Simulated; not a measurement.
# Energy cuts through the bands of the MXene Zr₃C₂Cl₂

The MXene sheet Zr₃C₂Cl₂, relaxed in the plane (a = 3.417 Å in the plane). On the left, the states along lines of the zone; on the right, cuts at fixed wave vector, each scaled to its own maximum. Calculated with the PBE functional (a plane-wave cutoff of 420 eV and 12 × 12 × 1 k-points). Zero is the Fermi level.

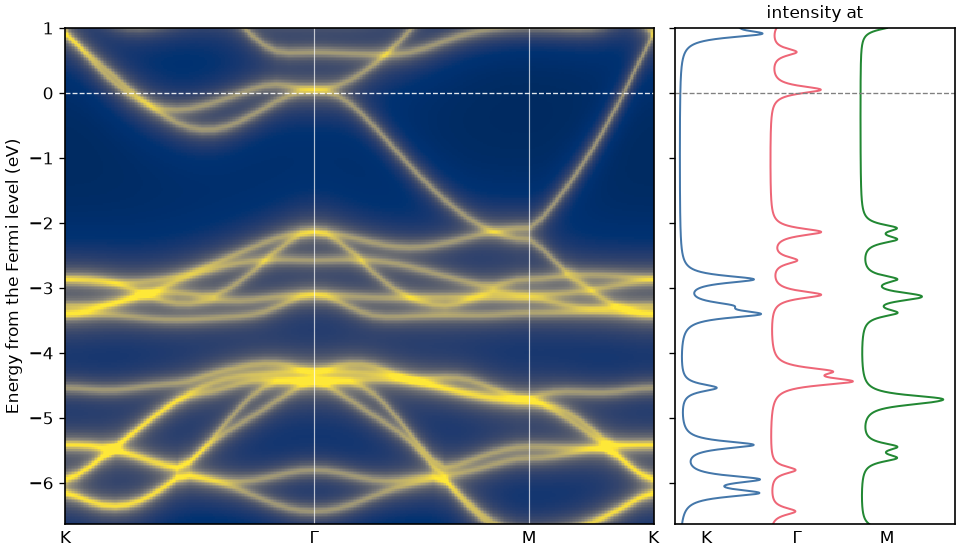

Bands cross the Fermi level on this path, so the sheet is a metal in this calculation. Read downwards, the filled peaks at K begin at −2.87, −3.29 and −3.40 eV.

For this picture levels are drawn 140 meV wide (full width at half height), and joined by number between the computed points, so a crossing can look like a narrow gap; bright means much weight. No photoemission matrix elements are included. Photoemission itself sees only the part below zero. The run leaves spins out, which could split the bands at the Fermi level. Spin–orbit coupling is left out.

The run (SCF, states at listed k-points, fields at the nuclei and DOS, PBE, Zr3C2Cl2, 7 atoms, k-mesh 12×12×1, cutoff 420 eV) took 11 s on 4 threads of Arm Neoverse V1, shared host.
